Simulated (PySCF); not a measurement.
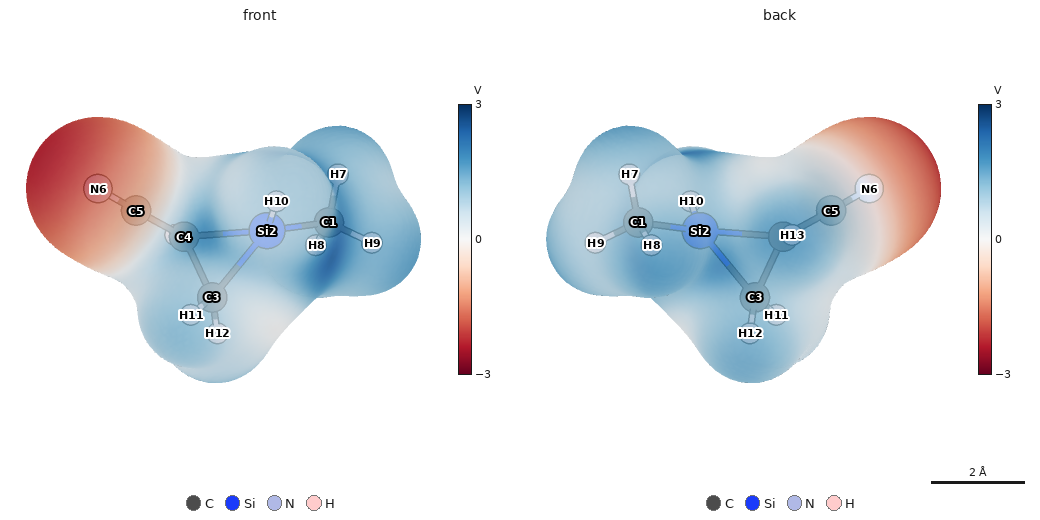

*C$_{4}$H$_{7}$NSi. The molecular electrostatic potential painted on the density surface at 0.004 e/bohr³, seen from the front and from behind; red is negative and blue positive.*

Geometry: GFN2-xTB.

These are results of PySCF, PBE0/pcSseg-1, SCF density, gas phase, non-relativistic, not measurements.

```yaml
atoms:
  - { symbol: C, position_ang: [2.1478, 0.0984, 0.0850] }
  - { symbol: Si, position_ang: [0.4000, -0.0480, 0.7855] }
  - { symbol: C, position_ang: [-0.8624, -1.1021, -0.1232] }
  - { symbol: C, position_ang: [-1.0339, 0.4133, -0.3970] }
  - { symbol: C, position_ang: [-2.1881, 1.0268, 0.1198] }
  - { symbol: N, position_ang: [-3.1159, 1.5290, 0.5736] }
  - { symbol: H, position_ang: [2.5610, 1.0871, 0.2627] }
  - { symbol: H, position_ang: [2.1614, -0.0835, -0.9858] }
  - { symbol: H, position_ang: [2.8108, -0.6223, 0.5535] }
  - { symbol: H, position_ang: [0.1971, 0.2033, 2.2013] }
  - { symbol: H, position_ang: [-1.6801, -1.5530, 0.4230] }
  - { symbol: H, position_ang: [-0.5962, -1.6921, -0.9902] }
  - { symbol: H, position_ang: [-0.8059, 0.7437, -1.4046] }
```

**Where is the surface potential most negative and most positive?**

The most negative region (about −2.4 V, or −55 kcal/mol for a unit charge) lies over N6, the most positive (about +2.3 V, or +53 kcal/mol for a unit charge) over Si2. N6 is a likely acceptor of a hydrogen bond.

**What dipole moment does the calculation give?**

Its dipole moment is 5.55 D.

Run time: the PBE0/pcSseg-1 NMR shielding run behind this (13 atoms in its input) took 36 s of wall time on one thread of Arm Neoverse N1, with a peak memory of 0.7 GiB. The host was shared, so the time is rough.
